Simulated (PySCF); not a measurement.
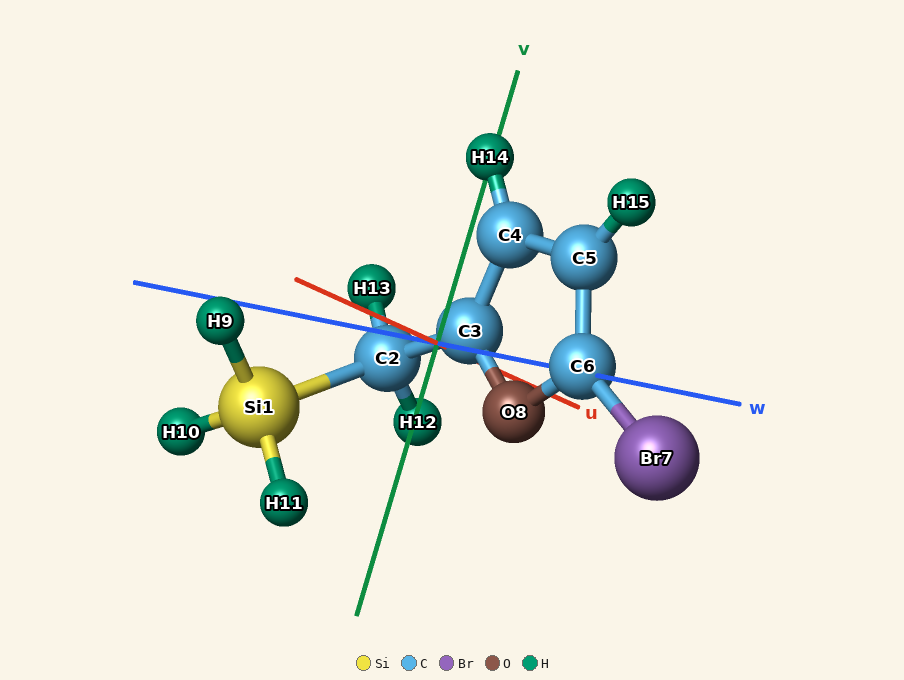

The lines u, v and w are the principal axes of the static dipole polarisability. The computed structure is the end point of a GFN2-xTB optimisation. No frequency run is at hand to confirm it as a minimum. Computed with B3LYP/def2-SVPD (PySCF 2.14.0).

Along which axis is the molecule most polarisable, and along which least?

Answer. Most along w (nearly parallel to the C4–C5 bond), least along u.

Give the three principal values.

Answer. u 82.4, v 108.2, w 145.0 bohr³; mean 111.9, anisotropy 54.4 bohr³.

The geometry is semi-empirical. Around Br, Si such bond lengths and angles can be off by a tenth of an ångström or more and by several degrees, and values that hang on the shape move with them.

Cost: the TDDFT B3LYP/def2-SVPD run behind this (15 atoms in its input) needed 54 s of wall time on one thread (processor not recorded).
